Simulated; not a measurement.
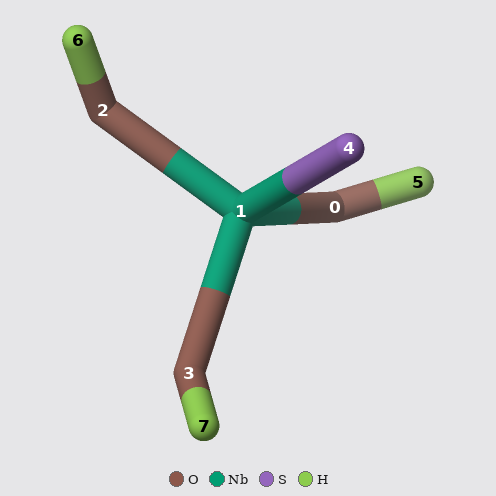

The picture shows the input geometry. Atoms are numbered from 0, in the order of the input.

The calculation was set up as follows.

```yaml
crystal:
  periodic: [false, false, false]
  atoms:
    - {symbol: O, position_ang: [-1.123134, 1.485346, 0.031359]}
    - {symbol: Nb, position_ang: [0.032387, -0.003678, -0.031560]}
    - {symbol: O, position_ang: [0.978300, -0.117344, 1.595975]}
    - {symbol: O, position_ang: [-0.994000, -1.569659, -0.257105]}
    - {symbol: S, position_ang: [1.410666, 0.208352, -1.665210]}
    - {symbol: H, position_ang: [-1.162570, 2.258200, -0.534038]}
    - {symbol: H, position_ang: [1.921973, -0.094218, 1.761801]}
    - {symbol: H, position_ang: [-0.971423, -2.223999, -0.957022]}
basis:
  gaussian: {orbitals: def2-SVP}
hamiltonian: {xc: {name: BLYP}}
md: {timestep: 1 fs, n_steps: 50, ensemble: nvt_langevin, temperature: 1000, initial_velocities: maxwell_boltzmann, friction: 0.01, seed: 856}
```

It was started with:

```sh
dft run in.yaml --threads 4 --pin off --events-out ev --progress --plain --max-ram 10444MiB
```

Output (its end):

```
mean field -18571.75424657 eV, -682.4993801742 hartree, gradient 1.2e-5 eV, S^2 0.000000; 1 other end points of the search recorded, 0 dependent functions left out
the calculation of the forces begins
reference -18571.75466309 eV, -682.4993954813 hartree; 28, 28 occupied and 78, 78 virtual orbitals, 1085 factors
md step    50: t =    50.00 fs  T =   462.7 K  F+E_penalty+E_count = -18571.75424657 eV  E_kin = 0.478441 eV  (32 SCF iters)
Total energy: -18571.75466309 eV, -682.4993954813 hartree
Atom 0 at    -1.269383     1.442432     0.204951 Å, force     1.068041    -0.966482    -0.107437 eV/Å
Atom 1 at     0.104120     0.101150     0.034756 Å, force    -3.948107     0.005812     0.248275 eV/Å
Atom 2 at     0.816961    -0.048098     1.781089 Å, force     2.832747    -1.266770     0.065148 eV/Å
Atom 3 at    -1.071983    -1.473499    -0.152800 Å, force     0.738167     1.344963     0.227820 eV/Å
Atom 4 at     1.570337     0.163693    -1.549749 Å, force     0.896926     0.048626    -0.584777 eV/Å
Atom 5 at    -1.644083     2.325409     0.213041 Å, force    -0.152710     0.644241    -0.202790 eV/Å
Atom 6 at     1.739466    -0.510672     1.673187 Å, force    -1.628220     1.022456     0.688507 eV/Å
Atom 7 at    -0.655134    -2.321407    -0.331961 Å, force     0.193157    -0.832847    -0.334746 eV/Å
Dipole moment:     0.042055     0.003098     0.255842 e Å
```

The calculation finished and met its thresholds.

Run time: the run behind this (8 atoms in its input) took 31 s of wall time on 4 threads of Intel Xeon 6975P-C. The host was shared, so the time is rough. The program was a development build.
